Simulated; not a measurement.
# Layer-resolved density of states of WGe₂N₄ monolayer

The density of states of WGe₂N₄ monolayer, projected onto the atoms of each layer (PBE-D3(BJ), 54 × 54 k-points in the plane). Symbols along the top name the layers, the dashed line is the valence edge. The brightest or darkest 1 % of values share one colour.

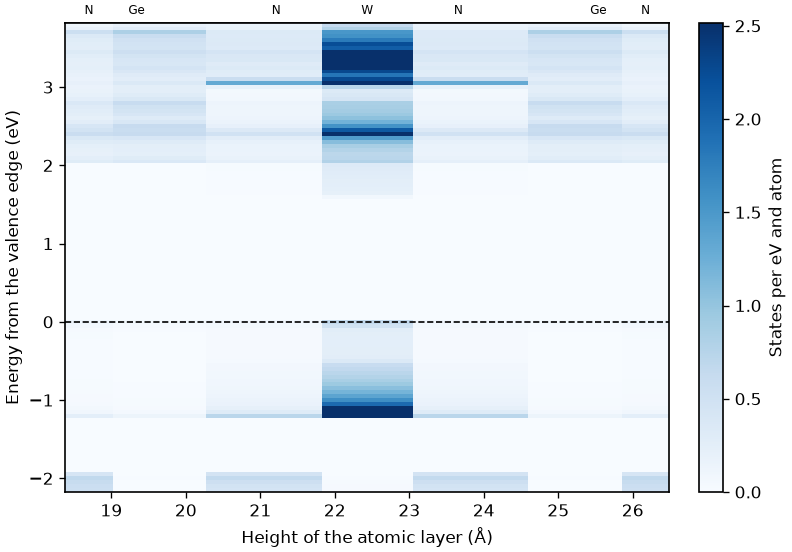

On this mesh of k-points the gap is 1.60 eV, and no layer has states in it. In the top 1 eV of the valence band the W layer at 22.4 Å has the most states per atom (0.56 per eV), in the lowest 1 eV of the conduction band the W layer at 22.4 Å (0.82). Spin–orbit coupling is left out. Whether such a sheet can be made isn't tested here.

Values given without a source come from calculations.

Measured cost: 1.8 min on 4 threads of Intel Xeon Platinum 8375C at 2.90GHz (Ice Lake), shared host (SCF, bands and DOS, PBE-D3(BJ), Ge2WN4, 7 atoms, k-mesh 54×54×1, cutoff 420 eV).
